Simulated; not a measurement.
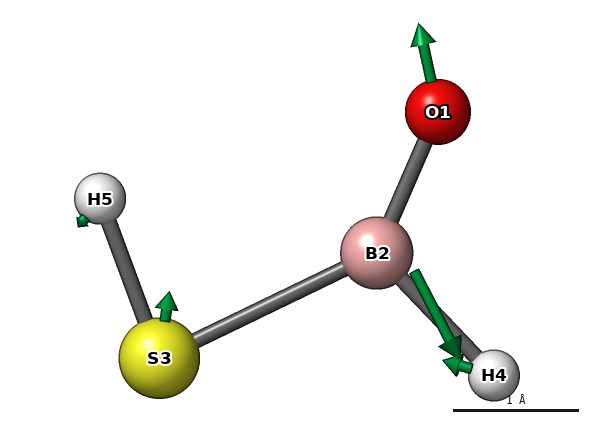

Arrows show the forces on the atoms, 0.2 Å of arrow for 1 eV/Å; forces under a tenth of the largest aren't drawn. State: charge −1, singlet. Level of theory: SPW92 (LDA)/def2-TZVPPD.

On which atom is the force largest, and how large is it?

Answer. On B2: 4.07 eV/Å.

List the force components in the frame of the picture (x right, y up, z towards the viewer), in eV/Å.

```
atom     Fx     Fy     Fz
  O1  −0.53   2.43   0.02
  B2   1.87  −3.61   0.19
  S3   0.19   1.25   0.03
  H4  −1.20   0.36  −0.19
  H5  −0.33  −0.42  −0.05
```

Timing: the run behind this (5 atoms in its input) took 0.65 s of wall time on 4 threads (processor not recorded). The program was a development build.
